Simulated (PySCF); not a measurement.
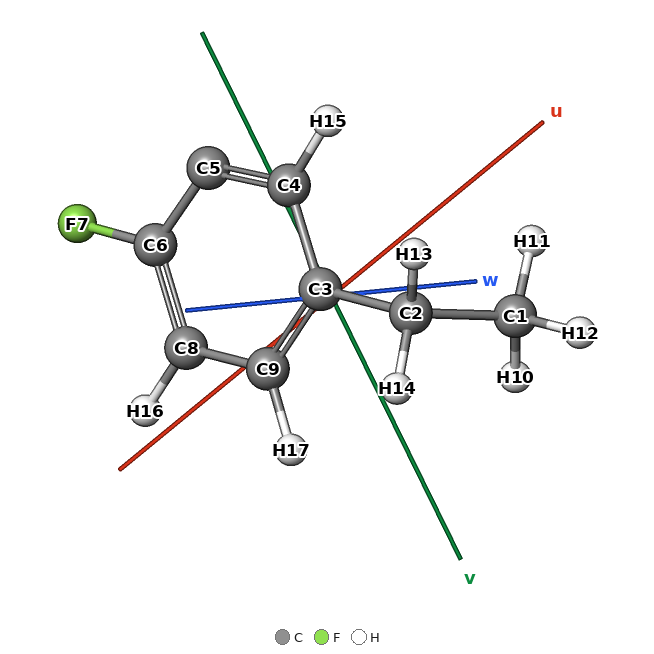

The lines u, v and w are the principal axes of the g tensor. State: neutral, doublet. Computed geometry: PBE0-D3(BJ)/def2-SVP optimisation. No frequency run is at hand to confirm it as a minimum. Method: UKS B3LYP, IGLO-III on C F, pcH-1 on H, non-relativistic, mean-field spin-orbit, GIAO (PySCF 2.14.0).

Question: Along which axis does g lie farthest from the free-electron value?

Answer: Along u: the shift is −778 ppm.

Give the principal values and shifts.

```json
{"axis": "u", "g": "2.00154", "shift (ppm)": "−778"}
{"axis": "v", "g": "2.00206", "shift (ppm)": "−259"}
{"axis": "w", "g": "2.00263", "shift (ppm)": "306"}
```

Timing: the PySCF run behind this (17 atoms in its input) took 2.5 min of wall time on one thread (processor not recorded).
